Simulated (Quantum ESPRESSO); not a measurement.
# Band-structure run, with input and output: NiMoIrPdW (part 1 of 2)

NiMoIrPdW (P3m1, 5 atoms in the cell), computed with Kohn-Sham DFT of a periodic cell, r2SCAN, SG15 PBE 1.2, spin-polarised (Quantum ESPRESSO 7.5).

The structure was built on a prototype by a generator; it need not be a known phase.

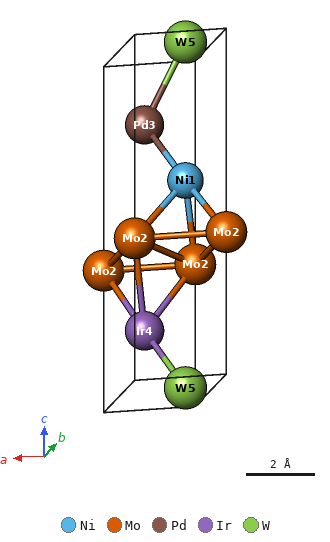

*The structure (ball-and-stick view of the cell of the calculation, seen at an oblique angle; atoms are numbered from 1 in the order of the input). An atom can appear more than once, as a periodic image.*

Near neighbours in the periodic cell (some may lie outside the picture): Ni has 3 Mo at 2.60 Å, 6 Ni at 2.77 Å and 3 Pd at 2.71 Å; Mo has 3 Ir at 2.82 Å, 6 Mo at 2.77 Å and 3 Ni at 2.60 Å; Pd has 3 Ni at 2.71 Å, 6 Pd at 2.77 Å and 3 W at 2.74 Å; Ir has 6 Ir at 2.77 Å, 3 Mo at 2.82 Å and 3 W at 2.74 Å; W has 3 Ir at 2.74 Å, 3 Pd at 2.74 Å and 6 W at 2.77 Å.

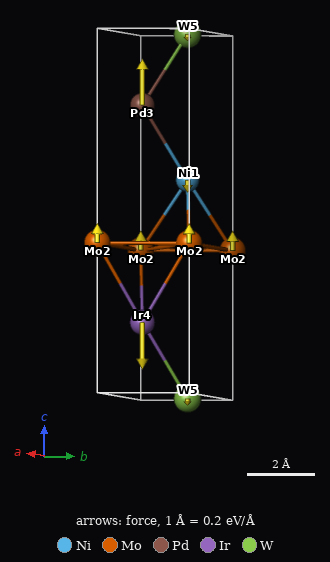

*Forces on the atoms as yellow arrows (ball-and-stick view of the cell of the calculation, seen at an oblique angle; atoms are numbered from 1 in the order of the input).*

The largest act on Ir4 (0.29 eV/Å); Pd3 (0.29 eV/Å); Mo2 (0.12 eV/Å). The geometry is not a stationary point of this energy.

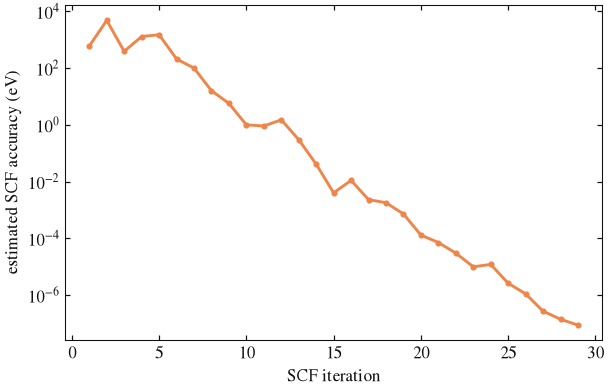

*Convergence of the self-consistent field: estimated SCF accuracy against the iteration.*

The field takes 29 iterations in all.

These pictures come from the run below.

**Input file**
```
&CONTROL
  calculation = 'scf'
  prefix = 'pwscf'
  outdir = './tmp'
  pseudo_dir = './pseudo'
  tprnfor = .true.
  disk_io = 'low'
/
&SYSTEM
  ibrav = 0
  celldm(1) = 8
  nat = 5
  ntyp = 5
  ecutwfc = 75
  nbnd = 64
  input_dft = 'r2scan'
  occupations = 'smearing'
  smearing = 'fd'
  degauss = 0.00367493
  nspin = 2
  starting_magnetization(1) = 0.0556
  starting_magnetization(2) = 0.0714
  starting_magnetization(3) = 0
  starting_magnetization(4) = 0.0353
  starting_magnetization(5) = 0
  nosym = .true.
/
&ELECTRONS
  conv_thr = 1d-08
  electron_maxstep = 120
  mixing_beta = 0.3
/
ATOMIC_SPECIES
Ni    58.6934 Ni_ONCV_PBE-1.2.upf
Mo    95.9500 Mo_ONCV_PBE-1.2.upf
Pd   106.4200 Pd_ONCV_PBE-1.2.upf
Ir   192.2170 Ir_ONCV_PBE-1.2.upf
W    183.8400 W_ONCV_PBE-1.2.upf
CELL_PARAMETERS alat
  0.6534106021119   0.0000000000000   0.0000000000000
 -0.3267053010559   0.5658714015462  -0.0000000000000
  0.0000000000000   0.0000000000000   2.6037874867075
ATOMIC_POSITIONS crystal
Ni     0.3333300000    0.6666700000    0.5971200000
Mo     0.0000000000    0.0000000000    0.4107400000
Pd     0.6666700000    0.3333300000    0.7952000000
Ir     0.6666700000    0.3333300000    0.1996000000
W      0.3333300000    0.6666700000    0.9973400000
K_POINTS automatic
7 7 2 0 0 0
```

**File bands.in**
```
&CONTROL
  calculation = 'bands'
  prefix = 'pwscf'
  outdir = './tmp'
  pseudo_dir = './pseudo'
  disk_io = 'low'
  verbosity = 'high'
/
&SYSTEM
  ibrav = 0
  celldm(1) = 8
  nat = 5
  ntyp = 5
  ecutwfc = 75
  nbnd = 64
  input_dft = 'r2scan'
  occupations = 'smearing'
  smearing = 'fd'
  degauss = 0.00367493
  nspin = 2
  starting_magnetization(1) = 0.0556
  starting_magnetization(2) = 0.0714
  starting_magnetization(3) = 0
  starting_magnetization(4) = 0.0353
  starting_magnetization(5) = 0
  nosym = .true.
/
&ELECTRONS
  conv_thr = 1d-08
  electron_maxstep = 120
  mixing_beta = 0.3
  diago_full_acc = .true.
  startingwfc = 'random'
/
ATOMIC_SPECIES
Ni    58.6934 Ni_ONCV_PBE-1.2.upf
Mo    95.9500 Mo_ONCV_PBE-1.2.upf
Pd   106.4200 Pd_ONCV_PBE-1.2.upf
Ir   192.2170 Ir_ONCV_PBE-1.2.upf
W    183.8400 W_ONCV_PBE-1.2.upf
CELL_PARAMETERS alat
  0.6534106021119   0.0000000000000   0.0000000000000
 -0.3267053010559   0.5658714015462  -0.0000000000000
  0.0000000000000   0.0000000000000   2.6037874867075
ATOMIC_POSITIONS crystal
Ni     0.3333300000    0.6666700000    0.5971200000
Mo     0.0000000000    0.0000000000    0.4107400000
Pd     0.6666700000    0.3333300000    0.7952000000
Ir     0.6666700000    0.3333300000    0.1996000000
W      0.3333300000    0.6666700000    0.9973400000
K_POINTS crystal
60
 0.0000000000  0.0000000000  0.0000000000 1
 0.0555555556  0.0000000000  0.0000000000 1
 0.1111111111  0.0000000000  0.0000000000 1
 0.1666666667  0.0000000000  0.0000000000 1
 0.2222222222  0.0000000000  0.0000000000 1
 0.2777777778  0.0000000000  0.0000000000 1
 0.3333333333  0.0000000000  0.0000000000 1
 0.3888888889  0.0000000000  0.0000000000 1
 0.4444444444  0.0000000000  0.0000000000 1
 0.5000000000  0.0000000000  0.0000000000 1
 0.4666666667  0.0666666667  0.0000000000 1
 0.4333333333  0.1333333333  0.0000000000 1
 0.4000000000  0.2000000000  0.0000000000 1
 0.3666666667  0.2666666667  0.0000000000 1
 0.3333333333  0.3333333333  0.0000000000 1
 0.3030303030  0.3030303030  0.0000000000 1
 0.2727272727  0.2727272727  0.0000000000 1
 0.2424242424  0.2424242424  0.0000000000 1
 0.2121212121  0.2121212121  0.0000000000 1
 0.1818181818  0.1818181818  0.0000000000 1
 0.1515151515  0.1515151515  0.0000000000 1
 0.1212121212  0.1212121212  0.0000000000 1
 0.0909090909  0.0909090909  0.0000000000 1
 0.0606060606  0.0606060606  0.0000000000 1
 0.0303030303  0.0303030303  0.0000000000 1
 0.0000000000  0.0000000000  0.0000000000 1
 0.0000000000  0.0000000000  0.5000000000 1
 0.0500000000  0.0000000000  0.5000000000 1
 0.1000000000  0.0000000000  0.5000000000 1
 0.1500000000  0.0000000000  0.5000000000 1
 0.2000000000  0.0000000000  0.5000000000 1
 0.2500000000  0.0000000000  0.5000000000 1
 0.3000000000  0.0000000000  0.5000000000 1
 0.3500000000  0.0000000000  0.5000000000 1
 0.4000000000  0.0000000000  0.5000000000 1
 0.4500000000  0.0000000000  0.5000000000 1
 0.5000000000  0.0000000000  0.5000000000 1
 0.4666666667  0.0666666667  0.5000000000 1
 0.4333333333  0.1333333333  0.5000000000 1
 0.4000000000  0.2000000000  0.5000000000 1
 0.3666666667  0.2666666667  0.5000000000 1
 0.3333333333  0.3333333333  0.5000000000 1
 0.3076923077  0.3076923077  0.5000000000 1
 0.2820512821  0.2820512821  0.5000000000 1
 0.2564102564  0.2564102564  0.5000000000 1
 0.2307692308  0.2307692308  0.5000000000 1
 0.2051282051  0.2051282051  0.5000000000 1
 0.1794871795  0.1794871795  0.5000000000 1
 0.1538461538  0.1538461538  0.5000000000 1
 0.1282051282  0.1282051282  0.5000000000 1
 0.1025641026  0.1025641026  0.5000000000 1
 0.0769230769  0.0769230769  0.5000000000 1
 0.0512820513  0.0512820513  0.5000000000 1
 0.0256410256  0.0256410256  0.5000000000 1
 0.0000000000  0.0000000000  0.5000000000 1
 0.5000000000  0.0000000000  0.5000000000 1
 0.5000000000  0.0000000000  0.0000000000 1
 0.3333333333  0.3333333333  0.0000000000 1
 0.3333333333  0.3333333333  0.2500000000 1
 0.3333333333  0.3333333333  0.5000000000 1
```

Command:
```bash
OMP_NUM_THREADS=1 mpirun -n 4 pw.x -nk 2 -in pw.in > pw.out
OMP_NUM_THREADS=1 mpirun -n 4 pw.x -nk 4 -in bands.in > bands.out
```

**What the program printed**
```
This program is part of the open-source Quantum ESPRESSO suite
     for quantum simulation of materials; please cite
         "P. Giannozzi et al., J. Phys.:Condens. Matter 21 395502 (2009);
         "P. Giannozzi et al., J. Phys.:Condens. Matter 29 465901 (2017);
         "P. Giannozzi et al., J. Chem. Phys. 152 154105 (2020);
          URL
     in publications or presentations arising from this work. More details at

     IMPORTANT: XC functional enforced from input :
     Exchange-correlation= R2SCAN
                           (   0   0   0   0   0 497 498)
     Any further DFT definition will be discarded
     Please, verify this is what you really want

     K-points division:     npool     =       2
     Subspace diagonalization in iterative solution of the eigenvalue problem:
     a serial algorithm will be used

     --------------------
     sticks:   dense  smooth     PW     G-vecs:    dense   smooth      PW
     Min         279     279     84                21585    21585    3758
     Max         280     280     85                21604    21604    3759
     Sum         559     559    169                43189    43189    7517

     Using Slab Decomposition

     bravais-lattice index     =            0
     lattice parameter (alat)  =       8.0000  a.u.
     unit-cell volume          =     492.9234 (a.u.)^3
     number of atoms/cell      =            5
     number of atomic types    =            5
     number of electrons       =        95.00
     number of Kohn-Sham states=           64
     kinetic-energy cutoff     =      75.0000  Ry
     charge density cutoff     =     300.0000  Ry
     scf convergence threshold =      1.0E-08
     mixing beta               =       0.3000
     number of iterations used =            8  plain     mixing
     Exchange-correlation= R2SCAN
                           (   0   0   0   0   0 497 498)

     celldm(1)=   8.000000  celldm(2)=   0.000000  celldm(3)=   0.000000
     celldm(4)=   0.000000  celldm(5)=   0.000000  celldm(6)=   0.000000

     crystal axes: (cart. coord. in units of alat)
               a(1) = (   0.653411   0.000000   0.000000 )
               a(2) = (  -0.326705   0.565871  -0.000000 )
               a(3) = (   0.000000   0.000000   2.603787 )

     reciprocal axes: (cart. coord. in units 2 pi/alat)
               b(1) = (  1.530431  0.883593 -0.000000 )
               b(2) = (  0.000000  1.767186  0.000000 )
               b(3) = ( -0.000000  0.000000  0.384056 )

     PseudoPot. # 1 for Ni read from file:
     Ni_ONCV_PBE-1.2.upf
     Pseudo is Norm-conserving, Zval = 18.0
     Generated using ONCVPSP code by D. R. Hamann
     Using radial grid of  602 points,  6 beta functions with:
                l(1) =   0
                l(2) =   0
                l(3) =   1
                l(4) =   1
                l(5) =   2
                l(6) =   2

     PseudoPot. # 2 for Mo read from file:
     Mo_ONCV_PBE-1.2.upf
     Pseudo is Norm-conserving, Zval = 14.0
     Generated using ONCVPSP code by D. R. Hamann
     Using radial grid of  602 points,  6 beta functions with:
                l(1) =   0
                l(2) =   0
                l(3) =   1
                l(4) =   1
                l(5) =   2
                l(6) =   2

     PseudoPot. # 3 for Pd read from file:
     Pd_ONCV_PBE-1.2.upf
     Pseudo is Norm-conserving, Zval = 18.0
     Generated using ONCVPSP code by D. R. Hamann
     Using radial grid of  602 points,  6 beta functions with:
                l(1) =   0
                l(2) =   0
                l(3) =   1
                l(4) =   1
                l(5) =   2
                l(6) =   2

     PseudoPot. # 4 for Ir read from file:
     Ir_ONCV_PBE-1.2.upf
     Pseudo is Norm-conserving, Zval = 17.0
     Generated using ONCVPSP code by D. R. Hamann
     Using radial grid of  602 points,  8 beta functions with:
                l(1) =   0
                l(2) =   0
                l(3) =   1
                l(4) =   1
                l(5) =   2
                l(6) =   2
                l(7) =   3
                l(8) =   3

     PseudoPot. # 5 for W  read from file:
     W_ONCV_PBE-1.2.upf
     Pseudo is Norm-conserving, Zval = 28.0
     Generated using ONCVPSP code by D. R. Hamann
     Using radial grid of  602 points,  8 beta functions with:
                l(1) =   0
                l(2) =   0
                l(3) =   1
                l(4) =   1
                l(5) =   2
                l(6) =   2
                l(7) =   3
                l(8) =   3

     atomic species   valence    mass     pseudopotential
     Ni               18.00    58.69340     Ni( 1.00)
     Mo               14.00    95.95000     Mo( 1.00)
     Pd               18.00   106.42000     Pd( 1.00)
     Ir               17.00   192.21700     Ir( 1.00)
     W                28.00   183.84000     W ( 1.00)

     Starting magnetic structure
     atomic species   magnetization
     Ni              0.056
     Mo              0.071
     Pd              0.000
     Ir              0.035
     W               0.000

     No symmetry found

   Cartesian axes

     site n.     atom                  positions (alat units)
         1        Ni     tau(   1) = (  -0.0000033   0.3772495   1.5547736  )
         2        Mo     tau(   2) = (   0.0000000   0.0000000   1.0694797  )
         3        Pd     tau(   3) = (   0.3267086   0.1886219   2.0705318  )
         4        Ir     tau(   4) = (   0.3267086   0.1886219   0.5197160  )
         5        W      tau(   5) = (  -0.0000033   0.3772495   2.5968614  )

     number of k points=    50  Fermi-Dirac smearing, width (Ry)=  0.0037
                       cart. coord. in units 2pi/alat
        k(    1) = (   0.0000000   0.0000000   0.0000000), wk =   0.0102041
        k(    2) = (   0.0000000   0.0000000  -0.1920280), wk =   0.0102041
        k(    3) = (   0.0000000   0.2524551   0.0000000), wk =   0.0204082
        k(    4) = (   0.0000000   0.2524551  -0.1920280), wk =   0.0204082
        k(    5) = (   0.0000000   0.5049103   0.0000000), wk =   0.0204082
        k(    6) = (   0.0000000   0.5049103  -0.1920280), wk =   0.0204082
        k(    7) = (   0.0000000   0.7573654   0.0000000), wk =   0.0204082
        k(    8) = (   0.0000000   0.7573654  -0.1920280), wk =   0.0204082
        k(    9) = (   0.2186330   0.1262276   0.0000000), wk =   0.0204082
        k(   10) = (   0.2186330   0.1262276  -0.1920280), wk =   0.0204082
        k(   11) = (   0.2186330   0.3786827   0.0000000), wk =   0.0204082
        k(   12) = (   0.2186330   0.3786827  -0.1920280), wk =   0.0204082
        k(   13) = (   0.2186330   0.6311378   0.0000000), wk =   0.0204082
        k(   14) = (   0.2186330   0.6311378  -0.1920280), wk =   0.0204082
        k(   15) = (   0.2186330   0.8835930   0.0000000), wk =   0.0204082
        k(   16) = (   0.2186330   0.8835930  -0.1920280), wk =   0.0204082
        k(   17) = (   0.2186330  -0.6311378   0.0000000), wk =   0.0204082
        k(   18) = (   0.2186330  -0.6311378  -0.1920280), wk =   0.0204082
        k(   19) = (   0.2186330  -0.3786827   0.0000000), wk =   0.0204082
        k(   20) = (   0.2186330  -0.3786827  -0.1920280), wk =   0.0204082
        k(   21) = (   0.2186330  -0.1262276   0.0000000), wk =   0.0204082
        k(   22) = (   0.2186330  -0.1262276  -0.1920280), wk =   0.0204082
        k(   23) = (   0.4372661   0.2524551   0.0000000), wk =   0.0204082
        k(   24) = (   0.4372661   0.2524551  -0.1920280), wk =   0.0204082
        k(   25) = (   0.4372661   0.5049103   0.0000000), wk =   0.0204082
        k(   26) = (   0.4372661   0.5049103  -0.1920280), wk =   0.0204082
        k(   27) = (   0.4372661   0.7573654   0.0000000), wk =   0.0204082
        k(   28) = (   0.4372661   0.7573654  -0.1920280), wk =   0.0204082
        k(   29) = (   0.4372661   1.0098206   0.0000000), wk =   0.0204082
        k(   30) = (   0.4372661   1.0098206  -0.1920280), wk =   0.0204082
        k(   31) = (   0.4372661  -0.5049103   0.0000000), wk =   0.0204082
        k(   32) = (   0.4372661  -0.5049103  -0.1920280), wk =   0.0204082
        k(   33) = (   0.4372661  -0.2524551   0.0000000), wk =   0.0204082
        k(   34) = (   0.4372661  -0.2524551  -0.1920280), wk =   0.0204082
        k(   35) = (   0.4372661  -0.0000000   0.0000000), wk =   0.0204082
        k(   36) = (   0.4372661  -0.0000000  -0.1920280), wk =   0.0204082
        k(   37) = (   0.6558991   0.3786827   0.0000000), wk =   0.0204082
        k(   38) = (   0.6558991   0.3786827  -0.1920280), wk =   0.0204082
        k(   39) = (   0.6558991   0.6311378   0.0000000), wk =   0.0204082
        k(   40) = (   0.6558991   0.6311378  -0.1920280), wk =   0.0204082
        k(   41) = (   0.6558991   0.8835930   0.0000000), wk =   0.0204082
        k(   42) = (   0.6558991   0.8835930  -0.1920280), wk =   0.0204082
        k(   43) = (   0.6558991   1.1360481   0.0000000), wk =   0.0204082
        k(   44) = (   0.6558991   1.1360481  -0.1920280), wk =   0.0204082
        k(   45) = (   0.6558991  -0.3786827   0.0000000), wk =   0.0204082
        k(   46) = (   0.6558991  -0.3786827  -0.1920280), wk =   0.0204082
        k(   47) = (   0.6558991  -0.1262276   0.0000000), wk =   0.0204082
        k(   48) = (   0.6558991  -0.1262276  -0.1920280), wk =   0.0204082
        k(   49) = (   0.6558991   0.1262276   0.0000000), wk =   0.0204082
        k(   50) = (   0.6558991   0.1262276  -0.1920280), wk =   0.0204082
```

A run of the r2SCAN band structure behind this (5 atoms in its input) took 29 min of wall time on 4 MPI ranks of Arm Neoverse V1. The host was shared, so the time is rough.
